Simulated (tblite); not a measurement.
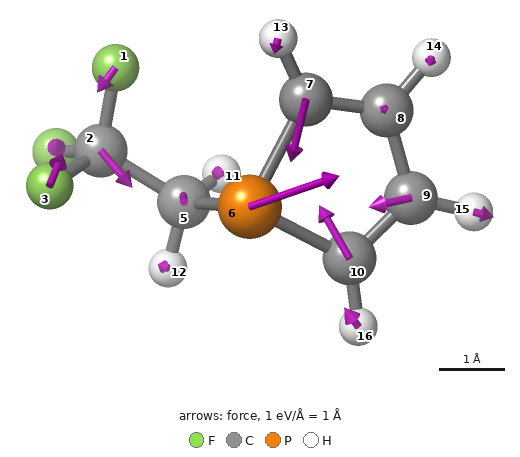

Starting geometry of C$_{6}$H$_{6}$F$_{3}$P with the computed forces as purple arrows. The picture is a ball-and-stick view, seen at a tilt.

Theory: GFN2-xTB geometry optimisation, gas phase in tblite. 

> What follows when this structure is relaxed?

It isn't relaxed: the largest force vector, on the P atom, is 1.61 eV/Å. The final displacements follow the starting forces only in part (cosine between the two patterns 0.31). An H atom moves most after the best rigid fit: 0.16 Å. Largest moves by element: H 0.16 Å, F 0.15 Å, C 0.11 Å, P 0.09 Å. Some distances before and after: C–P 1.880 → 1.809 Å, C–P 1.848 → 1.881 Å, C–C 1.526 → 1.505 Å, C–F 1.354 → 1.340 Å. Bond angles that change, for instance: C–C–P 114.0° → 108.3°, H–C–H 106.7° → 110.1°, P–C–H 125.9° → 123.1°. The energy falls by 18.0 kJ/mol in 48 geometry steps.
